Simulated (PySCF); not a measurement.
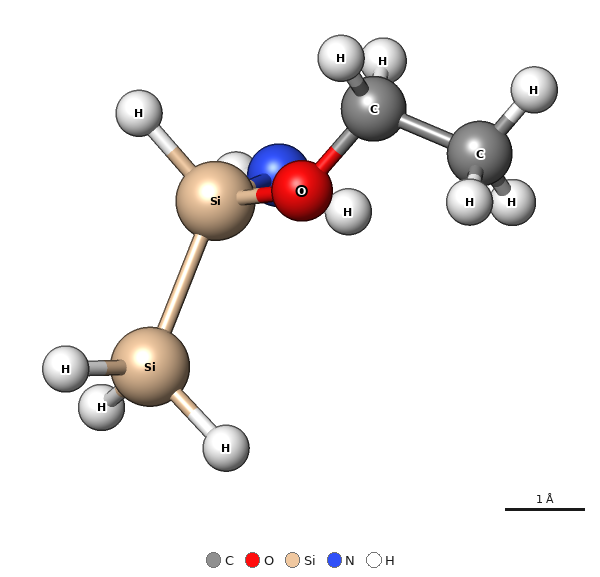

Fig. 1: The structure as given in the input (ball-and-stick view, seen at a tilt).

**Excited-state calculation, with input and output: C2H11NOSi2**

The run: excited-state calculation of C2H11NOSi2. Method and program: TDDFT PBE0/def2-SVPD, vertical, gas phase, core orbitals frozen in the response (PySCF 2.14.0).

The geometry comes from this level: GFN2-xTB.

Log:
```
coarse grid: 14392 points
cycle   1  E = -790.8241842459  dE =  3.843e-01  |g| = 7.175e-01  |ddm| = 5.223e+00
cycle   2  E = -790.6714655419  dE =  1.527e-01  |g| = 1.128e+00  |ddm| = 2.382e+00
cycle   3  E = -790.9279050673  dE = -2.564e-01  |g| = 1.025e-01  |ddm| = 1.379e+00
cycle   4  E = -790.9296351105  dE = -1.730e-03  |g| = 4.861e-02  |ddm| = 1.596e-01
cycle   5  E = -790.9301328953  dE = -4.978e-04  |g| = 1.186e-02  |ddm| = 8.574e-02
cycle   6  E = -790.9301638519  dE = -3.096e-05  |g| = 3.125e-03  |ddm| = 1.921e-02
cycle   7  E = -790.9301661593  dE = -2.307e-06  |g| = 3.673e-04  |ddm| = 4.802e-03
final grid: 127560 points
cycle   8  E = -791.0314396111  dE = -2.289e-05  |g| = 1.001e-02  |ddm| = 9.083e-02
cycle   9  E = -791.0314163046  dE =  2.331e-05  |g| = 1.479e-02  |ddm| = 2.613e-02
cycle  10  E = -791.0314602240  dE = -4.392e-05  |g| = 1.303e-03  |ddm| = 1.660e-02
cycle  11  E = -791.0314606362  dE = -4.123e-07  |g| = 1.490e-04  |ddm| = 1.594e-03
cycle  12  E = -791.0314606404  dE = -4.221e-09  |g| = 6.998e-05  |ddm| = 3.348e-04
cycle  13  E = -791.0314606416  dE = -1.119e-09  |g| = 2.331e-05  |ddm| = 1.337e-04
cycle  14  E = -791.0314606417  dE = -1.162e-10  |g| = 4.423e-06  |ddm| = 4.661e-05
```

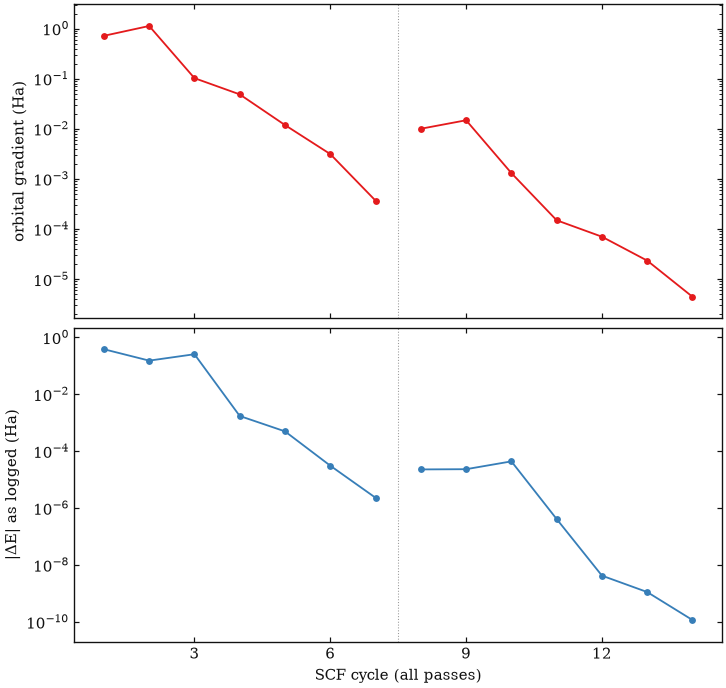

Fig. 2: Convergence of the self-consistent field: orbital gradient and size of the energy change against the SCF cycle. The dotted line marks the change from a coarse to the final integration grid. The first 7 cycles use a coarse grid, the final grid takes over at cycle 8, and the field converges after 14 cycles in all.

```
converged SCF energy = -791.0314606417

Static polarisability (au): isotropic 93.843, principal 82.805 90.921 107.804

Singlet excitations
state   eV       nm        f      main configurations
  1   5.9272    209.2   0.00805   H->L 0.97
  2   6.0884    203.6   0.05289   H->L+1 0.96
  3   6.8569    180.8   0.01169   H->L+2 0.87
  4   6.9394    178.7   0.00572   H-1->L 0.85, H-1->L+1 0.10
  5   7.1776    172.7   0.02584   H-1->L+1 0.76, H-1->L 0.12
  6   7.3624    168.4   0.14405   H->L+4 0.73, H->L+3 0.13

Triplet excitations (Tamm-Dancoff, eV): 5.3878 5.4761
```

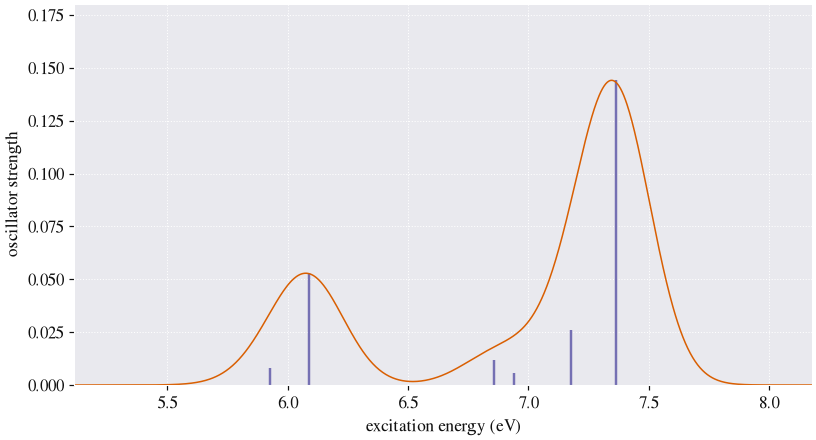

Fig. 3: Computed excitations as sticks (degenerate states added up, dark ones marked on the axis), with a Gaussian envelope of 0.35 eV full width at half maximum, scaled to the tallest. Of the 6 states the lowest lies at 5.93 eV (f = 0.008); the strongest line is at 7.36 eV, or 168 nm (f = 0.144).

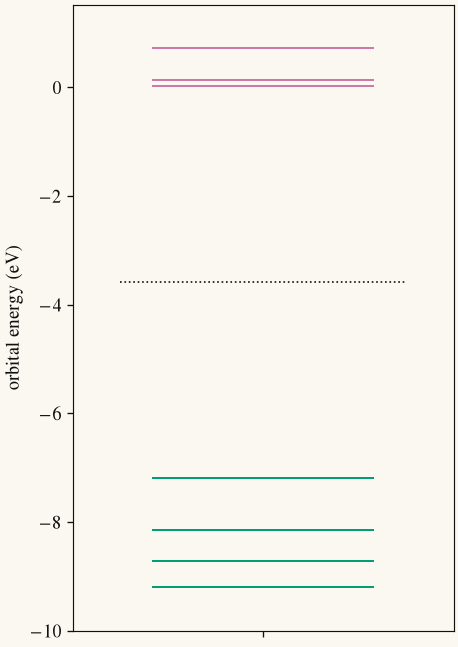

Fig. 4: Orbital energies near the frontier; the dotted line parts filled from empty levels, and levels within 0.02 eV of each other stand side by side. Highest filled −7.19 eV, lowest empty 0.03 eV, 7.22 eV apart.

This output came from the following input.

Input file:
```
{"job": {"kind": "uv", "xc": "PBE0", "basis": "def2-SVPD", "nstates": 6, "ntriplets": 2}, "charge": 0, "multiplicity": 1}
C      2.591275     0.042863    -0.682783
C      1.664356     0.376737     0.476992
O      0.465741    -0.336907     0.354350
Si    -1.045707     0.175456     0.652509
N     -1.268000     1.689654    -0.169274
Si    -2.266817    -1.648501    -0.014470
H      2.777201    -1.027811    -0.712359
H      3.536474     0.566649    -0.566582
H      2.133024     0.339480    -1.623251
H      2.132773     0.094928     1.428390
H      1.460809     1.452050     0.499925
H     -1.212589     0.609565     2.051095
H     -0.976520     1.752545    -1.133415
H     -2.143804     2.173530    -0.056964
H     -2.398114    -2.675103     1.024109
H     -1.813147    -2.347946    -1.222989
H     -3.643954    -1.225158    -0.315194
```

The first line tells a small driver script what to run in PySCF; the rest is the geometry in Å.

Run as:
```bash
OMP_NUM_THREADS=1 python <driver script> task.json out
```

Key numbers:

| quantity | value |
| --- | --- |
| outcome | converged |
| total energy | −791.031461 hartree |
| HOMO | −7.19 eV |
| LUMO | 0.03 eV |
| dipole moment | 1.61 D |
| mean polarisability | 93.84 a.u. |
| lowest singlet excitation | 5.93 eV |
| hardware | 1 CPU thread, shared host |
| wall time | 35 s |
| peak memory | 0.87 GiB |

Hardware: one thread of Arm Neoverse V1. The machine was shared with other jobs.
